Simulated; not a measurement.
Pu⁸¹⁺ (Z = 94, 13 electrons); electrons: [Ne] 3s2 3p1 (high spin). Theory: scalar-relativistic Kohn-Sham, BLYP, spin-polarised, spherical densities, finite nucleus (computed with the in-house radial solver).

Wanted: the radial spin density.

The curve integrates to 1 unpaired electron, held by 3p (+1). Its largest value, 9.16 electrons/bohr, lies near r = 0.13 bohr. Regions of the opposite sign are negligible.

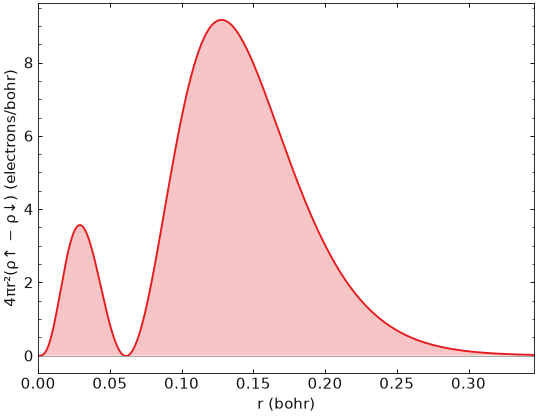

Cost: the run behind this took 0.14 s (wall time) on one thread (processor not recorded).
